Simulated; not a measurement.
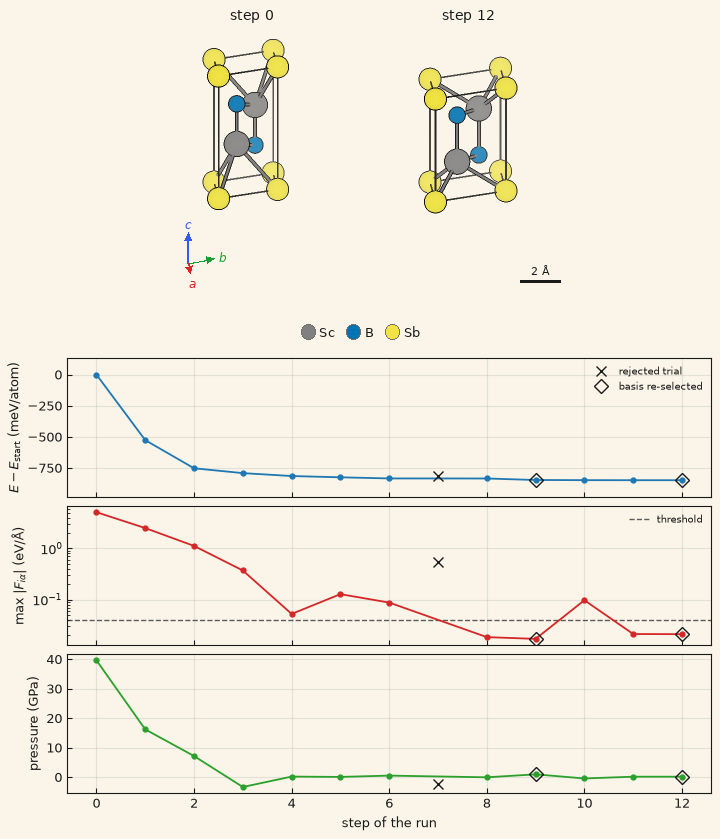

First and last geometry of a relaxation of crystalline Sc$_{2}$B$_{2}$Sb (a generated structure, set up in P-3m1) (coarse preliminary run), with the history of the run. A ball-and-stick model of the cell of the calculation, seen from a free direction.

Method: DFT PBE, scalar-relativistic, plane waves, PAW.

Input file:
```yaml
crystal:
  lattice:
    - [3.56747486, 0.0, 0.0]
    - [-1.78373743, 3.08952386, 0.0]
    - [0.0, 0.0, 6.34054637]
  atoms:
    - { symbol: Sc, position: [0.66666667, 0.33333333, 0.37570056] }
    - { symbol: Sc, position: [0.33333333, 0.66666667, 0.62429944] }
    - { symbol: B, position: [0.66666667, 0.33333333, 0.7030983] }
    - { symbol: B, position: [0.33333333, 0.66666667, 0.2969017] }
    - { symbol: Sb, position: [0.0, 0.0, 0.0] }
basis:
  ecutwfc: 420
kpoints:
  mp_grid: { grid: [6, 6, 4] }
hamiltonian:
  xc: pbe
scf:
  occupations: { method: gaussian, width: 0.1 }
  lower_state_search: "off"
output:
  forces: true
  stress: true
  eigenvalues: true
relax:
  adjacent_minimum: "off"
  f_tol: 0.04
  max_steps: 70
  cell: { stress_tol: 0.4 }
```

Launched with:
```bash
dft run input.yaml --threads 1 --pin off --max-ram 2560MiB --backend cpu --events-out ev --progress --plain --runs-dir out
```

Read the history and describe the run.

Answer. It converged. The largest moves relative to the cell, 0.45 Å, are those of Sc1 and Sc2. Sc1 goes along −c. By element the largest moves are Sc 0.45 Å, B 0.21 Å. Sb stays in place. The volume changes by +19.7 %, with a = b 3.567 → 4.260 Å (+19.4 %), c 6.341 → 5.320 Å (−16.1 %). Among the contacts that change: Sc1–B3 4.265 → 2.916 Å, Sc1–Sc2 2.594 → 3.314 Å, Sc1–B4 2.119 → 2.467 Å, Sc1–B3 (another image) 2.076 → 2.404 Å. New near contacts form: Sc1–B3 (4.26 → 2.92 Å), Sc2–B4 (4.26 → 2.92 Å). Among the angles between lasting bonds that change: Sc1–Sb5–Sc1 69.0° → 94.2°, Sc1–Sb5–Sc2 111.0° → 85.8°, Sc1–B3–Sc2 76.4° → 85.7°. The space group stays P-3m1 (No. 164). The energy falls by 848 meV per atom in 9 accepted moves (12 points after the start). The largest force component goes from 5.1 to 0.021 eV/Å. The pressure goes from 39.65 to 0.16 GPa. The line search rejected the trial step at point 7 of the run, counted from 0. At 2 points the geometry stayed and the basis and grid were re-selected for the new cell (energy shift of 12.2 meV per atom at most each time). The run took 47 s on 1 thread of Arm Neoverse V2, with other jobs on the host, peak memory 0.39 GiB.
